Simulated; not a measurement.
# Run report: AsH3, single-point calculation

The run: single-point calculation of AsH3, SMILES [AsH3]. Method and program: r2SCAN50/LANL2DZ, RKS, dispersion D3(BJ)-ATM, core potentials LANL2DZ.

The geometry was optimised with PBE0/6-31G*.

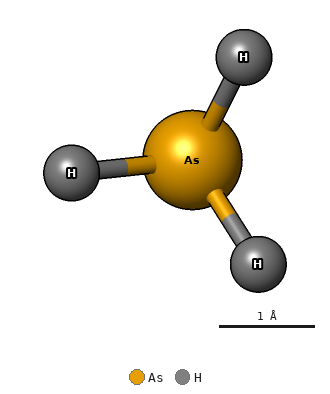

Fig. 1: The input geometry (ball-and-stick view, seen at a tilt). Bond lengths as drawn: As–H 1.53 Å.

## The input
```yaml
crystal:
  periodic: [false, false, false]
  atoms:
    - {symbol: As, position_ang: [-0.280390, 0.466252, -0.349035]}
    - {symbol: H, position_ang: [0.253685, 0.631546, 1.071205]}
    - {symbol: H, position_ang: [-1.154751, -0.711772, 0.072103]}
    - {symbol: H, position_ang: [0.870479, -0.465931, -0.718070]}
basis:
  gaussian:
    orbitals: LANL2DZ.json
hamiltonian:
  xc: {name: r2SCAN50}
  dispersion: d3bjatm
output: {orbitals: {seedname: orbitals}}
```

Hardware: 1 thread of Arm Neoverse V1, 24 GiB of memory available, shared host.

Launched with:
```bash
dft run in.yaml --threads 1 --pin off --max-ram 2610MiB --events-out events.jsonl --progress --plain --runs-dir runs
```

## Log
```
Functional definition: r2SCAN50
  name "r2SCAN50"
  parameter a = 0.5
  parameter k0 = 0.174
  parameter k1 = 0.065
  parameter a1 = 4.9479
  exchange = (1 - a)*r2scan_x(k0 = k0, k1 = k1, a1 = a1) + a*exact_x
  correlation = r2scan_c
182 factors; integrals over basis functions are off by at most 3.1e-4 eV
mean field evaluation 1: about -214.0456 eV, gradient 4.2e0 eV
mean field evaluation 2: about -214.1257 eV, gradient 1.5e0 eV
mean field evaluation 4: about -214.1357 eV, gradient 1.9e-1 eV
mean field evaluation 8: about -214.1051 eV, gradient 3.9e-3 eV
mean field -214.10508206 eV, -7.8682166399 hartree, gradient 1.3e-5 eV, S^2 0.000000; 0 other end points of the search recorded, 0 dependent functions left out
reference -214.10508547 eV, -7.8682167653 hartree; 4, 4 occupied and 10, 10 virtual orbitals, 182 factors
Total energy: -214.11730089 eV, -7.8686656739 hartree
```

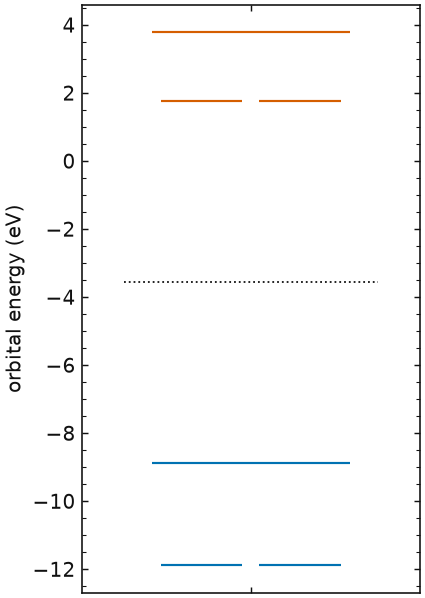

Fig. 2: Orbital energies near the frontier; the dotted line parts filled from empty levels, and levels within 0.02 eV of each other stand side by side. Highest filled −8.89 eV, lowest empty 1.75 eV, 10.64 eV apart.

## Key numbers

- outcome: converged
- total energy: −7.868666 hartree
- SCF energy: −7.868217 hartree
- dispersion energy: −0.000449 hartree
- basis functions: 14
- SCF solution under orbital rotations: stable
- HOMO: −8.89 eV
- LUMO: 1.75 eV
- wall time: 0.73 s
- peak memory: 0.1 GiB
